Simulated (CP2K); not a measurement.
Consider urea at its PBE geometry (Å).

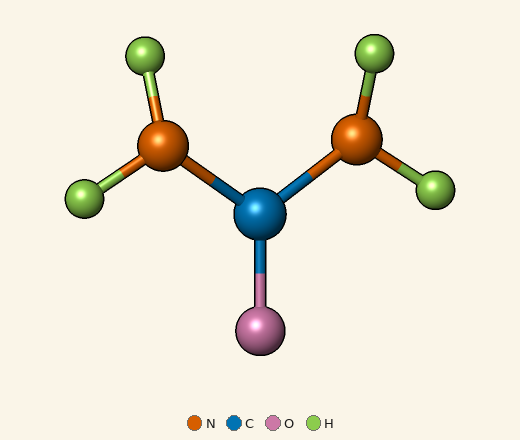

The molecule (nitrogen orange, carbon blue, oxygen pink, hydrogen green).

```xyz
8

N     0.9608   -0.1753    0.6919
C     0.0948    0.4558   -0.1977
N    -1.0536   -0.2714   -0.4969
O     0.3229    1.5655   -0.6811
H     0.9690   -1.1903    0.7199
H     1.8781    0.2573    0.7289
H    -1.7655    0.2838   -0.9603
H    -1.4064   -0.9254    0.1952
```

Method: CP2K XAS_TDP, all-electron GAPW, PBEh(45%), aug-cc-pVDZ, TDA, GW2X-corrected core level, no relativity.

**Question.** Predict the bright core excitations at the C K edge.

Leading lines: C2 291.00 eV. The leading line of an atom is its first one with 35 % of the strongest within 2.5 eV of its lowest line over the strength cut. Core ionisation energies at this level: C2 296.36 eV.

The first six lines of each atom with a strength over 0.0015:

```tsv
atom	energy (eV)	states	strength, one atom	above the computed threshold
C2 (bonded to 2 N and O)	291.00	1	0.0789	
	295.13	1	0.0032	
	295.94	1	0.0020	
	296.31	1	0.0053	
	296.35	1	0.0049	
	297.01	1	0.0040	yes
```

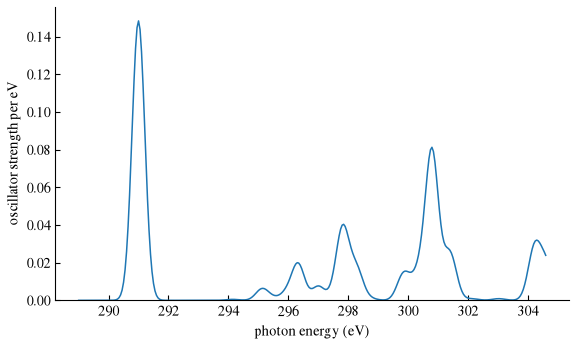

All atoms added, broadened by 0.5 eV.

Lines are vertical, at one geometry, with no vibrational structure. GW2X ionisation energies and lines can be off by 1 to 2 eV either way, and a good line position may hide errors that cancel. These values hold no scalar relativity, about 0.1 eV for C 1s. Rydberg lines, and the discretised continuum above threshold, depend on the basis and the box.

Measured cost: 13 s on 2 threads of Arm Neoverse V1, shared host (CP2K, core-level spectrum, PBEh(45%), all-electron, CH4N2O, 8 atoms, basis aug-cc-pVDZ).

[Banner, clock and machine lines of the logs are left out without a mark of their own.]

[Logs are printed without paths, hosts, clocks, repeated set-up lines and the standing remarks that a program may print on its own settings, such as how far it seeks lower states.]

[Hosts, paths, dates, database ids (printed as entryN), source tags and the programs' standing remarks are cut or masked in the printed files.]
